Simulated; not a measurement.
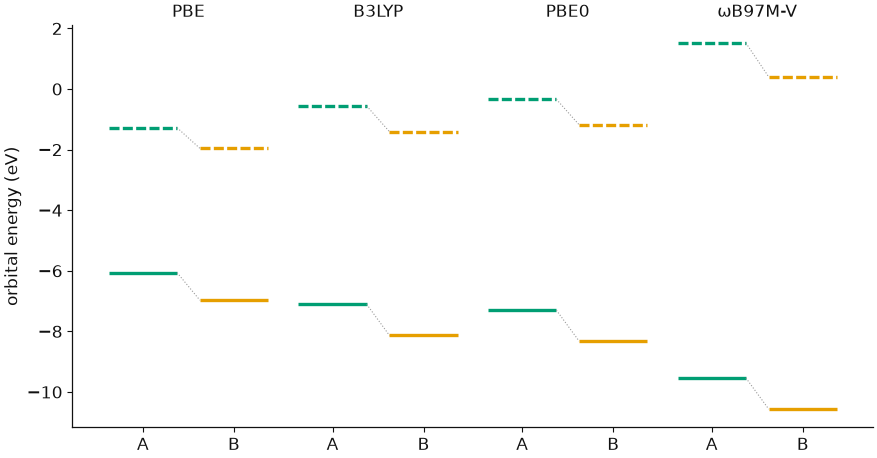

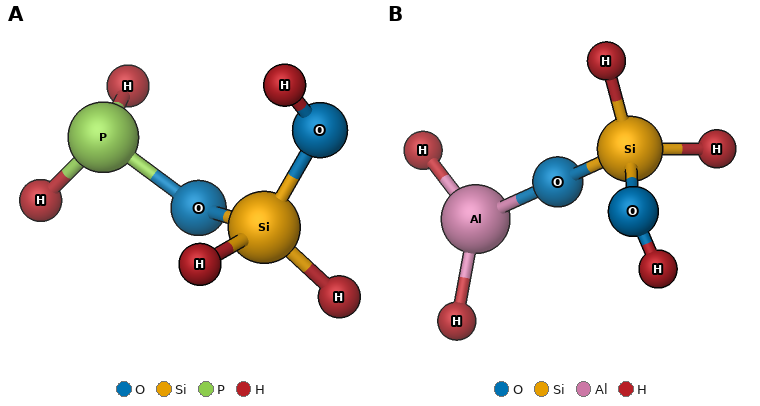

One change: A, SiPH₅O₂ (SMILES O[SiH2]OP), becomes B, AlSiH₅O₂ (SMILES O[SiH2][O][AlH2]). PH₂ on O is replaced by AlH₂. HOMO (solid) and LUMO (dashed) computed in def2-TZVPP at PBE0-D4/def2-TZVP geometries, both minima by their frequencies, gas phase. Empty levels above zero depend strongly on the basis.

What does the change do to HOMO and LUMO?

Answer. PBE: the HOMO falls by 0.91 eV, the LUMO falls by 0.68 eV, and the separation goes from 4.78 to 5.01 eV. B3LYP: the HOMO falls by 1.03 eV, the LUMO falls by 0.85 eV, and the separation goes from 6.54 to 6.73 eV. PBE0: the HOMO falls by 1.02 eV, the LUMO falls by 0.84 eV, and the separation goes from 6.96 to 7.14 eV. ωB97M-V: the HOMO falls by 1.03 eV, the LUMO falls by 1.12 eV, and the separation goes from 11.06 to 10.97 eV.

Do the functionals agree on the effect?

Answer. They agree on the direction for both levels; the HOMO shift lies between −1.03 and −0.91 eV and the LUMO shift between −1.12 and −0.68 eV, while the separations themselves differ by up to 6.3 eV between functionals.

Caveats: one conformer of each flexible molecule.
